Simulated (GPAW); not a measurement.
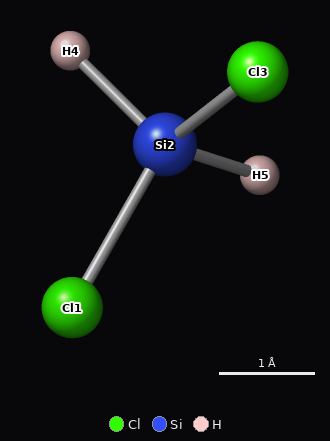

Fig. 1: The structure as given in the input (ball-and-stick view, seen at an oblique angle; atoms are numbered from 1 in the order of the input).

Calculation of the molecule and its ions of SiH2Cl2

- system: SiH2Cl2, SMILES Cl[SiH2]Cl
- method: BEEF-vdW/plane waves, scalar-relativistic datasets (GPAW 26.7.0)

The geometry comes from this level: PBE0-D4/def2-TZVP.

## Input file (run_ipea.py)
```python
from ase.io import read
from gpaw import GPAW, PW

atoms = read('run.sdf')
atoms.set_cell([13.0, 13.0, 13.0])
atoms.center()

energies = {}
for name, charge, unpaired in [('neutral', 0, 0), ('oxidised', 1, 1)]:
    atoms.set_initial_magnetic_moments([unpaired / len(atoms)] * len(atoms))
    calc = GPAW(mode={'name': 'pw', 'ecut': 340},
                xc='BEEF-vdW',
                maxiter=60,
                eigensolver={'name': 'rmm-diis', 'niter': 1},
                occupations={'name': 'fermi-dirac', 'width': 0.0, 'fixmagmom': unpaired > 0},
                charge=charge,
                symmetry='off',
                nbands=-2,
                txt='-')
    atoms.calc = calc
    energies[name] = atoms.get_potential_energy()
    print(f'{name:10} {energies[name]:12.5f} eV')

ip = energies['oxidised'] - energies['neutral']
print(f'Vertical IP = {ip:.3f} eV')
```

## File run.sdf
```

     RDKit          3D

  5  4  0  0  0  0  0  0  0  0999 V2000
   -1.0361   -0.3934    1.6093 Cl  0  0  0  0  0  0  0  0  0  0  0  0
    0.1368   -0.0717   -0.0289 Si  0  0  0  0  0  4  0  0  0  0  0  0
   -0.7992    1.1968   -1.3240 Cl  0  0  0  0  0  0  0  0  0  0  0  0
    0.3520   -1.3622   -0.7112 H   0  0  0  0  0  0  0  0  0  0  0  0
    1.3965    0.5566    0.4134 H   0  0  0  0  0  0  0  0  0  0  0  0
  2  1  1  0
  3  2  1  0
  4  2  1  0
  5  2  1  0
M  END
$$$$
```

Hardware: 1 thread of Intel Xeon @ 2.50GHz (Skylake/Cascade Lake), 12 GiB of memory available, shared host.

Launch command:
```bash
python run_ipea.py
```

## The program's output
```
__  _  _
 | _ |_)|_||  |
 |__||  | ||/\| - 26.7.0

units:  Angstrom and eV
cores:  1
OpenMP: False

Versions:
  Python: 3.12.14
  ASE:    3.29.0
  Numpy:  2.5.5
  Scipy:  1.18.1
  Libxc:  7.0.0

        _gpaw.cpython-312-x86_64-linux-gnu.so

Input parameters:
  mode=PW(ecut=340),
  charge=0.0,
  eigensolver=RMMDIIS(niter=1, diis_steps=1, max_buffer_mem=209715200, trial_step=None),
  maxiter=60,
  nbands=-2,
  occupations=Occupations(name='fermi-dirac', width=0.0, fixmagmom=False),
  symmetry=Symmetry(point_group=False, time_reversal=False),
  xc=XC(name='BEEF-vdW')

Diagonalizing LCAO Hamiltonian
Converting LCAO to pw mode
         .-------------------------------.
        /|                               |
       / |                               |
      /  |                               |
     /   |                               |
    /    |                               |
   /     |                               |
  /      |                               |
 *       |                               |
 |       |                               |
 |       |        Cl                     |
 |       |              H                |
 |       |           Si                  |
 |       |         Cl                    |
 |       |           H                   |
 |       |                               |
 |       .-------------------------------.
 |      /                               /
 |     /                               /
 |    /                               /
 |   /                               /
 |  /                               /
 | /                               /
 |/                               /
 *-------------------------------*

Atoms  # Å, Bohr magnetons
|   | symbol |        x |        y |        z |    initial magnetic moments |
|---|--------|----------|----------|----------|-----------------------------|
| 0 |     Cl | 5.283700 | 6.189300 | 7.966650 | ( 0.0000,  0.0000,  0.0000) |
| 1 |     Si | 6.456600 | 6.511000 | 6.328450 | ( 0.0000,  0.0000,  0.0000) |
| 2 |     Cl | 5.520600 | 7.779500 | 5.033350 | ( 0.0000,  0.0000,  0.0000) |
| 3 |      H | 6.671800 | 5.220500 | 5.646150 | ( 0.0000,  0.0000,  0.0000) |
| 4 |      H | 7.716300 | 7.139300 | 6.770750 | ( 0.0000,  0.0000,  0.0000) |

Unit cell  # Å
| periodic |         x |         y |         z |   lengths |    angles |
|----------|-----------|-----------|-----------|-----------|-----------|
|       no | 13.000000 |  0.000000 |  0.000000 | 13.000000 | 90.000000 |
|       no |  0.000000 | 13.000000 |  0.000000 | 13.000000 | 90.000000 |
|       no |  0.000000 |  0.000000 | 13.000000 | 13.000000 | 90.000000 |

Number of symmetries: 1
Symmetry operations  # r_c * U_cc + t_c -> r_c
|   | kind |            matrix            |
|---|------|------------------------------|
| 0 |  E   |  1, 0, 0,  0, 1, 0,  0, 0, 1 |

BZ-sampling:
  Number of BZ points: 1
  Number of IBZ points: 1

  Monkhorst-Pack size: [1, 1, 1]
  Monkhorst-Pack shift: [0, 0, 0]

K-points  # in reciprocal-cell coordinates
|   |                                coordinates |     weight |
|---|--------------------------------------------|------------|
| 0 | (  0.00000000,   0.00000000,   0.00000000) | 1.00000000 |

Plane wave coefficients: 15720
Cutoff: 340.0 eV

Spin-components: 1 (collinear spins)
Bands:           12
Projectors:      21
Spin-degeneracy: 2
Datatype:        float64

  Storage: CPU
  Wave functions: 3_018_240 bytes (3_018_240 per core)
  Projectors: 6_791_040 bytes (6_791_040 per core)

Parallelization:
  kpt:    1
  domain: 1
  band:   1

Density:
  Valence electrons: 20.0
  Components: 1
  Grid points: [56 56 56]
  Charge: 0.0  # |e|

Potential:
  Grid points: [56 56 56]

species:
  Cl:
    name:    Chlorine
    Z:       17.0
    valence: 7
    core:    10
    charge:  0.0  # [|e|]
    file:    Cl.PBE.gz
    compensation charges:
      type: gauss
      rc: 0.25  # [Å]
      lmax: 2
    cutoffs:
      filter: 1.40  # [Å]
      core: 1.49  # [Å]
    projectors
    | kind |    occ | energy [eV] | rcut [Å] |
    |------|--------|-------------|----------|
    |   3s |  2.000 |     -20.689 |    0.794 |
    |   3p |  5.000 |      -8.594 |    0.794 |
    |    s |        |       6.523 |    0.794 |
    |    p |        |      18.617 |    0.794 |
    |    d |        |       0.000 |    0.794 |

    Using partial waves for Cl as LCAO basis

  Si:
    name:    Silicon
    Z:       14.0
    valence: 4
    core:    10
    charge:  0.0  # [|e|]
    file:    Si.PBE.gz
    compensation charges:
      type: gauss
      rc: 0.33  # [Å]
      lmax: 2
    cutoffs:
      filter: 1.86  # [Å]
      core: 2.06  # [Å]
    projectors
    | kind |    occ | energy [eV] | rcut [Å] |
    |------|--------|-------------|----------|
    |   3s |  2.000 |     -10.812 |    1.058 |
    |   3p |  2.000 |      -4.081 |    1.058 |
    |    s |        |      16.399 |    1.058 |
    |    p |        |      23.130 |    1.058 |
    |    d |        |       0.000 |    1.058 |

    Using partial waves for Si as LCAO basis

  H:
    name:    Hydrogen
    Z:       1.0
    valence: 1
    core:    0
    charge:  0.0  # [|e|]
    file:    H.PBE.gz
    compensation charges:
      type: gauss
      rc: 0.15  # [Å]
      lmax: 2
    cutoffs:
      filter: 0.85  # [Å]
      core: 0.53  # [Å]
    projectors
    | kind |    occ | energy [eV] | rcut [Å] |
    |------|--------|-------------|----------|
    |   1s |  1.000 |      -6.494 |    0.476 |
    |    s |        |      20.717 |    0.476 |
    |    p |        |       0.000 |    0.476 |

    Using partial waves for H as LCAO basis

Reference energy: -33021.223366  # eV

eigensolver:
  RMMDIIS
  Converge bands: occupied

density mixing:
  MSR1-Mixer
  Pratt-step length: 0.05
  Maximum mixing coefficient: 0.75
  Old densities: 10
  SVD Regularization: 0.005
  Good broyden scale: 1.0
  Trust region scale: 1.0
  Backstep threshold: 4.0
  History deletion threshold: 6.0
  Fourier metric: weight=20.0, sigma=0.015

occupation numbers:
  # Zero width

poisson solver:
  ecut: 2720.0  # eV

xc functional:
  name: BEEF-vdW with 2 nearest neighbor stencil

Initialization done in: 18.078 s

convergence criteria:
- Maximum [total energy] change in last 3 cyles: 0.0005 eV / valence electron
- Maximum integral of absolute [dens]ity change: 0.0001 electrons / valence electron
- Maximum integral of absolute [eigenst]ate change: 4e-08 eV^2 / valence electron
maximum number of iterations: 60

SCF iterations
|iter     |     time |      energy | eigst |  dens |
|---------|----------|-------------|-------|-------|
|iter:   1| 00:00:18 | -108.244535 | +0.84 |       |
|iter:   2| 00:00:29 | -114.092265 | -0.37 | -0.89 |
|iter:   3| 00:00:38 |-1508.224367 | +2.95 | -0.89 |
|iter:   4| 00:00:48 |  -85.622869 | +1.58 | +0.45 |
|iter:   5| 00:00:59 | -108.543558 | +0.74 | -0.64 |
|iter:   6| 00:01:09 | -113.314170 | -0.25 | -1.61 |
|iter:   7| 00:01:19 | -113.572568 | -1.35 | -1.71 |
|iter:   8| 00:01:28 | -113.571909 | -1.84 | -1.87 |
|iter:   9| 00:01:37 | -113.580730c| -2.35 | -2.35 |
|iter:  10| 00:01:46 | -113.580915c| -3.18 | -2.35 |
|iter:  11| 00:01:55 | -113.580674c| -3.14 | -2.75 |
|iter:  12| 00:02:05 | -113.581125c| -4.18 | -2.96 |
|iter:  13| 00:02:13 | -113.581125c| -4.47 | -3.43 |
|iter:  14| 00:02:24 | -113.581146c| -5.70 | -3.65 |
|iter:  15| 00:02:35 | -113.581145c| -6.01 | -4.05c|
|iter:  16| 00:02:47 | -113.581146c| -7.04 | -4.85c|
|iter:  17| 00:02:58 | -113.581146c| -7.77c| -4.86c|

Converged in 17 steps
SCF loop duration: 159.950 s (9.409 s/step)
Energy contributions relative to reference atoms: (reference = -33021.223366)

Energy contributions:
  Kinetic:          30.232679
  Coulomb:         -29.871568
  Zero:             -0.107907
  External:          0.000000
  Xc:             -113.834351
  Entropy:           0.000000
  Spinorbit:         0.000000
  ----------------------------
  Free energy:    -113.581146
  Extrapolated:   -113.581146

dipole moment: (0.214733, -0.096203, -0.034983)  # |e|*Ang

Fermi level: -4.496
Eigenvalues  # (at kpt = [0.000, 0.000, 0.000])
| band index |      eig [eV] | occ [0-2] |
|------------|---------------|-----------|
|          0 |       -21.471 |     2.000 |
|        ... |               |           |
|          2 |       -13.701 |     2.000 |
|          3 |       -10.361 |     2.000 |
|          4 |       -10.168 |     2.000 |
|          5 |       -10.073 |     2.000 |
|          6 |        -8.476 |     2.000 |
|          7 |        -8.331 |     2.000 |
|          8 |        -8.089 |     2.000 |
|          9 |        -7.823 |     2.000 |
|         10 |        -1.169 |     0.000 |
|         11 |        -0.980 |     0.000 |

Gap: 6.653 eV
Transition (v -> c):
  (s=0, k=0, n=9, [0.00, 0.00, 0.00]) -> (s=0, k=0, n=10, [0.00, 0.00, 0.00])
No difference between direct/indirect transitions
vacuum-level: 0.293  # V
neutral      -113.58115 eV
  __  _  _
 | _ |_)|_||  |
 |__||  | ||/\| - 26.7.0

units:  Angstrom and eV
cores:  1
OpenMP: False

Versions:
  Python: 3.12.14
  ASE:    3.29.0
  Numpy:  2.5.5
  Scipy:  1.18.1
  Libxc:  7.0.0

        _gpaw.cpython-312-x86_64-linux-gnu.so

Input parameters:
  mode=PW(ecut=340),
  charge=1,
  eigensolver=RMMDIIS(niter=1, diis_steps=1, max_buffer_mem=209715200, trial_step=None),
  maxiter=60,
  nbands=-2,
  occupations=Occupations(name='fermi-dirac', width=0.0, fixmagmom=True),
  symmetry=Symmetry(point_group=False, time_reversal=False),
  xc=XC(name='BEEF-vdW')

Diagonalizing LCAO Hamiltonian
Converting LCAO to pw mode
         .-------------------------------.
        /|                               |
       / |                               |
      /  |                               |
     /   |                               |
    /    |                               |
   /     |                               |
  /      |                               |
 *       |                               |
 |       |                               |
 |       |        Cl                     |
 |       |              H                |
 |       |           Si                  |
 |       |         Cl                    |
 |       |           H                   |
 |       |                               |
 |       .-------------------------------.
 |      /                               /
 |     /                               /
 |    /                               /
 |   /                               /
 |  /                               /
 | /                               /
 |/                               /
 *-------------------------------*

Atoms  # Å, Bohr magnetons
|   | symbol |        x |        y |        z |    initial magnetic moments |
|---|--------|----------|----------|----------|-----------------------------|
| 0 |     Cl | 5.283700 | 6.189300 | 7.966650 | ( 0.0000,  0.0000,  0.2000) |
| 1 |     Si | 6.456600 | 6.511000 | 6.328450 | ( 0.0000,  0.0000,  0.2000) |
| 2 |     Cl | 5.520600 | 7.779500 | 5.033350 | ( 0.0000,  0.0000,  0.2000) |
| 3 |      H | 6.671800 | 5.220500 | 5.646150 | ( 0.0000,  0.0000,  0.2000) |
| 4 |      H | 7.716300 | 7.139300 | 6.770750 | ( 0.0000,  0.0000,  0.2000) |

Unit cell  # Å
| periodic |         x |         y |         z |   lengths |    angles |
|----------|-----------|-----------|-----------|-----------|-----------|
|       no | 13.000000 |  0.000000 |  0.000000 | 13.000000 | 90.000000 |
|       no |  0.000000 | 13.000000 |  0.000000 | 13.000000 | 90.000000 |
|       no |  0.000000 |  0.000000 | 13.000000 | 13.000000 | 90.000000 |

Number of symmetries: 1
Symmetry operations  # r_c * U_cc + t_c -> r_c
|   | kind |            matrix            |
|---|------|------------------------------|
| 0 |  E   |  1, 0, 0,  0, 1, 0,  0, 0, 1 |

BZ-sampling:
  Number of BZ points: 1
  Number of IBZ points: 1

  Monkhorst-Pack size: [1, 1, 1]
  Monkhorst-Pack shift: [0, 0, 0]

K-points  # in reciprocal-cell coordinates
|   |                                coordinates |     weight |
|---|--------------------------------------------|------------|
| 0 | (  0.00000000,   0.00000000,   0.00000000) | 1.00000000 |

Plane wave coefficients: 15720
Cutoff: 340.0 eV

Spin-components: 2 (collinear spins)
Bands:           12
Projectors:      21
Spin-degeneracy: 1
Datatype:        float64

  Storage: CPU
  Wave functions: 6_036_480 bytes (6_036_480 per core)
  Projectors: 6_791_040 bytes (6_791_040 per core)

Parallelization:
  kpt:    1
  domain: 1
  band:   1

Density:
  Valence electrons: 20.0
  Components: 2
  Grid points: [56 56 56]
  Charge: 1.0  # |e|

Potential:
  Grid points: [56 56 56]

species:
  Cl:
    name:    Chlorine
    Z:       17.0
    valence: 7
    core:    10
    charge:  0.0  # [|e|]
    file:    Cl.PBE.gz
    compensation charges:
      type: gauss
      rc: 0.25  # [Å]
      lmax: 2
    cutoffs:
      filter: 1.40  # [Å]
      core: 1.49  # [Å]
    projectors
    | kind |    occ | energy [eV] | rcut [Å] |
    |------|--------|-------------|----------|
    |   3s |  2.000 |     -20.689 |    0.794 |
    |   3p |  5.000 |      -8.594 |    0.794 |
    |    s |        |       6.523 |    0.794 |
    |    p |        |      18.617 |    0.794 |
    |    d |        |       0.000 |    0.794 |

    Using partial waves for Cl as LCAO basis

  Si:
    name:    Silicon
    Z:       14.0
    valence: 4
    core:    10
    charge:  0.0  # [|e|]
    file:    Si.PBE.gz
    compensation charges:
      type: gauss
      rc: 0.33  # [Å]
      lmax: 2
    cutoffs:
      filter: 1.86  # [Å]
      core: 2.06  # [Å]
    projectors
    | kind |    occ | energy [eV] | rcut [Å] |
    |------|--------|-------------|----------|
    |   3s |  2.000 |     -10.812 |    1.058 |
    |   3p |  2.000 |      -4.081 |    1.058 |
    |    s |        |      16.399 |    1.058 |
    |    p |        |      23.130 |    1.058 |
    |    d |        |       0.000 |    1.058 |

    Using partial waves for Si as LCAO basis

  H:
    name:    Hydrogen
    Z:       1.0
    valence: 1
    core:    0
    charge:  0.0  # [|e|]
    file:    H.PBE.gz
    compensation charges:
      type: gauss
      rc: 0.15  # [Å]
      lmax: 2
    cutoffs:
      filter: 0.85  # [Å]
      core: 0.53  # [Å]
    projectors
    | kind |    occ | energy [eV] | rcut [Å] |
    |------|--------|-------------|----------|
    |   1s |  1.000 |      -6.494 |    0.476 |
    |    s |        |      20.717 |    0.476 |
    |    p |        |       0.000 |    0.476 |

    Using partial waves for H as LCAO basis

Reference energy: -33021.223366  # eV

eigensolver:
  RMMDIIS
  Converge bands: occupied

density mixing:
  MSR1-Mixer
  Pratt-step length: 0.05
  Maximum mixing coefficient: 0.75
  Old densities: 10
  SVD Regularization: 0.005
  Good broyden scale: 1.0
  Trust region scale: 1.0
  Backstep threshold: 4.0
  History deletion threshold: 6.0
  Fourier metric: weight=20.0, sigma=0.015

occupation numbers:
  Fixed magnetic moment: 1.000
  # Zero width

poisson solver:
  ecut: 2720.0  # eV
  # using Gaussian-shaped compensation charge: e^(-alpha r^2)
  alpha: 0.07630644925206446   # bohr^-2
xc functional:
  name: BEEF-vdW with 2 nearest neighbor stencil

Initialization done in: 20.078 s

convergence criteria:
- Maximum [total energy] change in last 3 cyles: 0.0005 eV / valence electron
- Maximum integral of absolute [dens]ity change: 0.0001 electrons / valence electron
- Maximum integral of absolute [eigenst]ate change: 4e-08 eV^2 / valence electron
maximum number of iterations: 60

SCF iterations
|iter     |     time |      energy | eigst |  dens |  magmom |
|---------|----------|-------------|-------|-------|---------|
|iter:   1| 00:03:19 |  -94.395633 | +1.02 |       |  +0.9969|
|iter:   2| 00:03:33 | -103.838594 | -0.06 | -0.72 |  +0.9970|
|iter:   3| 00:03:45 |-1525101.981052 | +6.10 | -0.64 |  +1.3676|
|iter:   4| 00:03:56 |  208.467489 | +2.77 | +2.19 |  +1.0000|
|iter:   5| 00:04:07 |  -76.832267 | +1.91 | -0.15 |  +0.9995|
|iter:   6| 00:04:19 | -100.582530 | +0.69 | -0.47 |  +0.9990|
|iter:   7| 00:04:33 | -102.862833 | -0.38 | -0.65 |  +0.9993|
|iter:   8| 00:04:47 | -102.257711 | -0.51 | -0.60 |  +0.9997|
|iter:   9| 00:05:01 | -102.388467 | -0.28 | -0.70 |  +0.9995|
|iter:  10| 00:05:15 | -102.295060 | -0.62 | -0.93 |  +0.9998|
|iter:  11| 00:05:28 | -102.317293 | -0.79 | -0.74 |  +0.9998|
|iter:  12| 00:05:39 | -102.383207 | -1.03 | -1.06 |  +1.0000|
|iter:  13| 00:05:50 | -102.434372 | -1.42 | -1.37 |  +1.0000|
|iter:  14| 00:06:00 | -102.437784 | -1.80 | -1.56 |  +1.0000|
|iter:  15| 00:06:10 | -102.437875c| -1.95 | -1.74 |  +1.0000|
|iter:  16| 00:06:22 | -102.441277c| -2.55 | -1.89 |  +1.0000|
|iter:  17| 00:06:35 | -102.443032c| -3.32 | -2.27 |  +1.0000|
|iter:  18| 00:06:49 | -102.443286c| -3.60 | -2.53 |  +1.0000|
|iter:  19| 00:07:01 | -102.443433c| -4.04 | -2.97 |  +1.0000|
|iter:  20| 00:07:15 | -102.443471c| -4.30 | -3.06 |  +1.0000|
|iter:  21| 00:07:28 | -102.443488c| -4.97 | -3.48 |  +1.0000|
|iter:  22| 00:07:39 | -102.443492c| -5.64 | -3.98 |  +1.0000|
|iter:  23| 00:07:50 | -102.443493c| -6.00 | -4.19c|  +1.0000|
|iter:  24| 00:08:01 | -102.443494c| -6.73 | -4.47c|  +1.0000|
|iter:  25| 00:08:11 | -102.443494c| -7.54c| -4.79c|  +1.0000|

Converged in 25 steps
SCF loop duration: 293.217 s (11.729 s/step)
Energy contributions relative to reference atoms: (reference = -33021.223366)

Energy contributions:
  Kinetic:          19.517346
  Coulomb:         -17.633092
  Zero:             -0.103203
  External:          0.000000
  Xc:             -104.224545
  Entropy:           0.000000
  Spinorbit:         0.000000
  ----------------------------
  Free energy:    -102.443494
  Extrapolated:   -102.443494

dipole moment: (6.179098, 6.636787, 6.369905)  # |e|*Ang

Total magnetic moment: (0.000000, 0.000000, 1.000000)

Local magnetic moments
|        x |        y |        z |
|----------|----------|----------|
| 0.000000 | 0.000000 | 0.147317 |  # Cl   0
| 0.000000 | 0.000000 | 0.027541 |  # Si   1
| 0.000000 | 0.000000 | 0.148098 |  # Cl   2
| 0.000000 | 0.000000 | 0.063129 |  # H    3
| 0.000000 | 0.000000 | 0.063084 |  # H    4

Fermi levels: -10.452, -14.066
Eigenvalues  # (at kpt = [0.000, 0.000, 0.000])
| band index |      eig [eV] | occ [0-1] |      eig [eV] | occ [0-1] |
|------------|---------------|-----------|---------------|-----------|
|          0 |       -28.104 |     1.000 |       -27.809 |     1.000 |
|        ... |               |           |               |           |
|          2 |       -20.254 |     1.000 |       -20.004 |     1.000 |
|          3 |       -16.778 |     1.000 |       -16.591 |     1.000 |
|          4 |       -16.696 |     1.000 |       -16.358 |     1.000 |
|          5 |       -16.617 |     1.000 |       -16.250 |     1.000 |
|          6 |       -15.077 |     1.000 |       -14.618 |     1.000 |
|          7 |       -14.793 |     1.000 |       -14.412 |     1.000 |
|          8 |       -14.622 |     1.000 |       -14.226 |     1.000 |
|          9 |       -14.364 |     1.000 |       -13.907 |     0.000 |
|         10 |        -6.997 |     0.000 |        -6.943 |     0.000 |
|         11 |        -6.670 |     0.000 |        -6.616 |     0.000 |

Gap: 6.910 eV
Transition (v -> c):
  (s=1, k=0, n=9, [0.00, 0.00, 0.00]) -> (s=0, k=0, n=10, [0.00, 0.00, 0.00])
No difference between direct/indirect transitions
vacuum-level: -1.476  # V
oxidised     -102.44349 eV
Vertical IP = 11.138 eV
```

## Key numbers

| quantity | value |
| --- | --- |
| outcome | converged |
| ionisation energy | 11.14 eV |
| wall time | 8.2 min |
| peak memory | 1.6 GiB |

## Notes

Settings noted for this run: nbands set to -2; solver set to rmm-diis; niter set to 1.
